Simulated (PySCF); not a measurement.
Excited-state calculation, with input and output: C4H14AsB

C4H14AsB, SMILES CC(C)(C)[BH2-][AsH3+], computed with TDDFT PBE0/def2-SVPD, vertical, gas phase, core orbitals frozen in the response (PySCF 2.14.0).

The geometry comes from this level: GFN2-xTB.

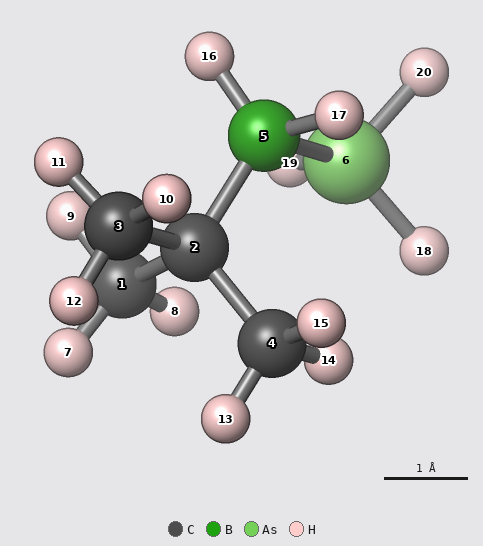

The input geometry (ball-and-stick view, seen at a tilt; atoms are numbered from 1 in the order of the input). Bond lengths as drawn: As–B 2.12 Å, As–H 1.48 to 1.49 Å, B–C 1.63 Å, B–H 1.19 Å, C–C 1.53 Å and C–H 1.09 to 1.10 Å.

## The input
```
{"job": {"kind": "uv", "xc": "PBE0", "basis": "def2-SVPD", "nstates": 6, "ntriplets": 2}, "charge": 0, "multiplicity": 1}
C     -0.311500     1.490600     0.224732
C     -0.575670    -0.019735     0.248557
C     -1.630292    -0.302131     1.326044
C     -1.160833    -0.418188    -1.110759
B      0.784433    -0.858477     0.574763
As     2.304391    -0.194571    -0.739069
H     -1.241874     2.051120     0.131152
H      0.330086     1.747940    -0.629513
H      0.191155     1.805948     1.138964
H     -1.834127    -1.368211     1.386039
H     -1.275231     0.028934     2.298610
H     -2.562768     0.216896     1.103905
H     -2.054595     0.162157    -1.340960
H     -0.424726    -0.244406    -1.904520
H     -1.427493    -1.472531    -1.116161
H      1.295984    -0.617920     1.626903
H      0.740232    -2.024136     0.329173
H      2.284961    -0.144299    -2.227359
H      2.985196     1.122220    -0.625797
H      3.577520    -0.950530    -0.697740
```

The first line tells a small driver script what to run in PySCF; the rest is the geometry in Å.

Machine: 1 CPU thread, shared host.

Launched with:
```bash
OMP_NUM_THREADS=1 python <driver script> task.json out
```

## Log
```
coarse grid: 67840 points
cycle   1  E = -2420.5536349946  dE = -4.264e-01  |g| = 5.394e-01  |ddm| = 8.430e+00
cycle   2  E = -2420.5043473582  dE =  4.929e-02  |g| = 6.851e-01  |ddm| = 3.447e+00
cycle   3  E = -2420.6367753291  dE = -1.324e-01  |g| = 7.340e-02  |ddm| = 1.769e+00
cycle   4  E = -2420.6378690941  dE = -1.094e-03  |g| = 2.791e-02  |ddm| = 2.132e-01
cycle   5  E = -2420.6380505996  dE = -1.815e-04  |g| = 2.363e-03  |ddm| = 8.158e-02
cycle   6  E = -2420.6380519548  dE = -1.355e-06  |g| = 7.904e-04  |ddm| = 1.066e-02
final grid: 144328 points
cycle   7  E = -2420.6380062892  dE = -1.584e-07  |g| = 9.393e-04  |ddm| = 2.700e-02
cycle   8  E = -2420.6380061844  dE =  1.048e-07  |g| = 1.134e-03  |ddm| = 5.464e-03
cycle   9  E = -2420.6380065243  dE = -3.399e-07  |g| = 4.091e-05  |ddm| = 2.654e-03
cycle  10  E = -2420.6380065246  dE = -3.247e-10  |g| = 1.023e-05  |ddm| = 1.260e-04
```

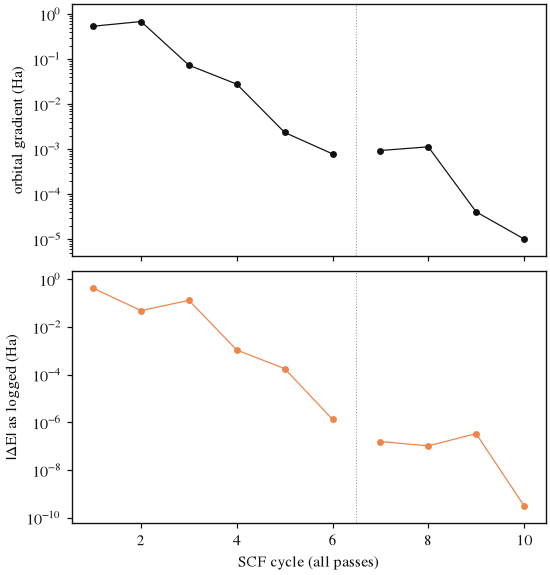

Convergence of the self-consistent field: orbital gradient and size of the energy change against the SCF cycle. The dotted line marks the change from a coarse to the final integration grid. The first 6 cycles use a coarse grid, the final grid takes over at cycle 7, and the field converges after 10 cycles in all.

```
converged SCF energy = -2420.6380065246

Static polarisability (au): isotropic 99.386, principal 88.788 91.185 118.185

Singlet excitations
state   eV       nm        f      main configurations
  1   6.2353    198.8   0.00039   H->L 0.92
  2   6.6609    186.1   0.00731   H->L+1 0.87
  3   6.6793    185.6   0.00120   H->L+2 0.92
  4   6.9140    179.3   0.00442   H-1->L 0.91
  5   7.1949    172.3   0.04342   H->L+3 0.66, H-2->L 0.26
  6   7.2768    170.4   0.06487   H-1->L+2 0.32, H-2->L 0.29, H->L+3 0.27

Triplet excitations (Tamm-Dancoff, eV): 6.0353 6.4849
```

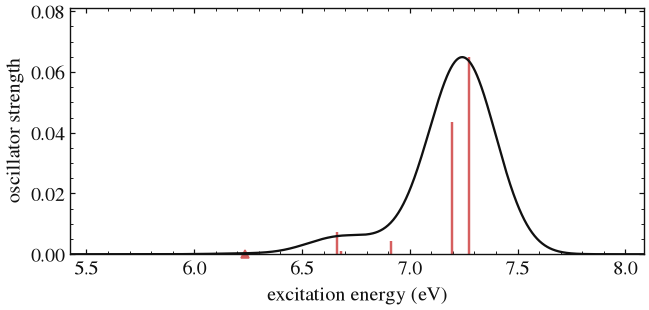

Computed excitations as sticks (degenerate states added up, dark ones marked on the axis), with a Gaussian envelope of 0.35 eV full width at half maximum, scaled to the tallest. Of the 6 states the lowest lies at 6.24 eV (f = 0.000); the strongest line is at 7.28 eV, or 170 nm (f = 0.065).

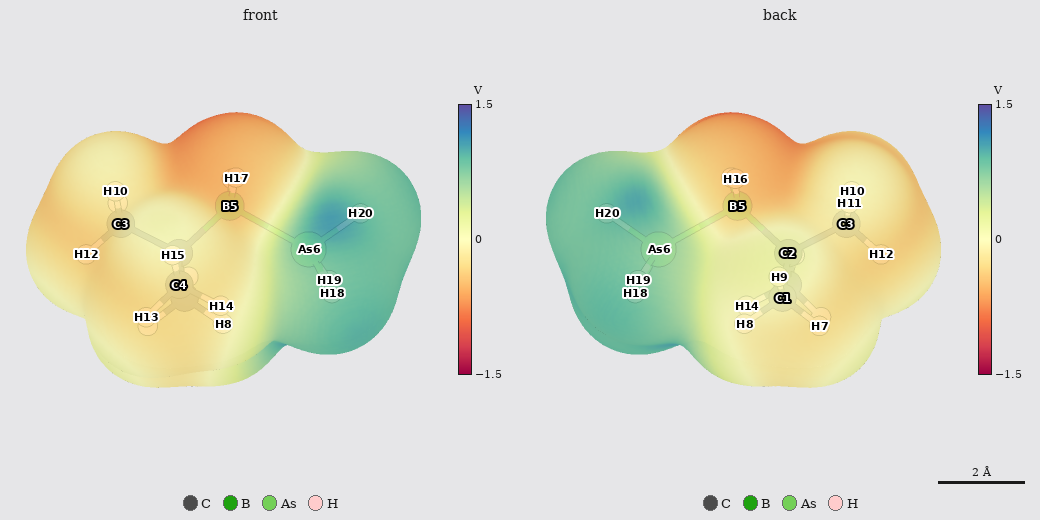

The molecular electrostatic potential painted on the density surface at 0.001 e/bohr³, seen at a tilt and from behind; the colour scale runs from red (negative) to blue (positive). Its dipole moment is 3.30 D.

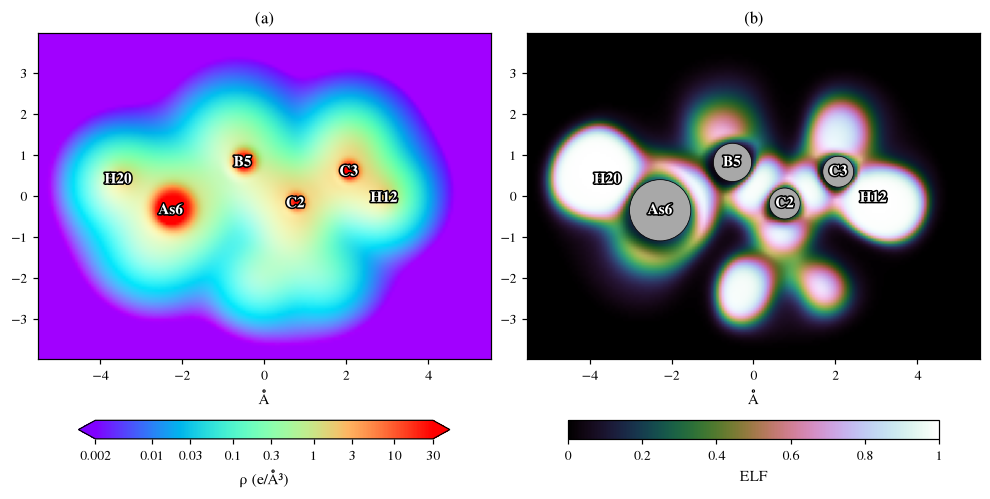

(a) total electron density; (b) ELF on the plane of atoms B5, As6 and H20. Grey discs, where drawn, cover atomic cores. Atoms in the plane: C, B, As and H. C–C (1.53 Å): ρ is about 1.6 e/Å³ halfway; the ELF peaks at about 0.95 between the atoms, as expected for localised, shared-pair bonding. B–As (2.12 Å): ρ is about 0.7 e/Å³ halfway, with its minimum of 0.53 e/Å³ about 0.6 Å from B; the ELF peaks at about 0.85 between the atoms, which marks localised, shared-pair bonding. As–H (1.48 Å): ρ is about 1.2 e/Å³ halfway, with its minimum of 1.1 e/Å³ about 0.9 Å from As; the ELF climbs to about 1 towards the hydrogen.

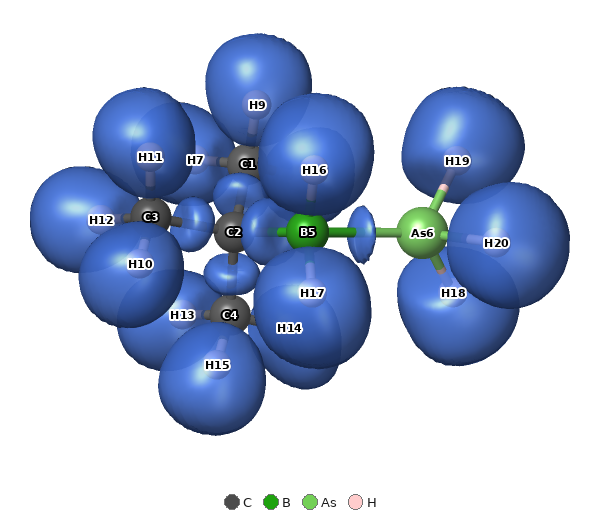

Isosurface of the electron localisation function at 0.8 (blue), seen from the side. Core shells and regions of very low density are left out. C–B (1.63 Å): the ELF peaks at about 1 between the atoms, which marks a covalent bond.

## Results in brief

- outcome: converged
- total energy: −2420.638007 hartree
- HOMO: −7.52 eV
- LUMO: −0.15 eV
- dipole moment: 3.30 D
- mean polarisability: 99.39 a.u.
- lowest singlet excitation: 6.24 eV
- wall time: 73 s
- peak memory: 1 GiB

## Notes

Spin–orbit coupling is left out, which matters for the heavy atoms.

Hardware: one thread of Intel Xeon Platinum 8488C. The machine was shared with other jobs.
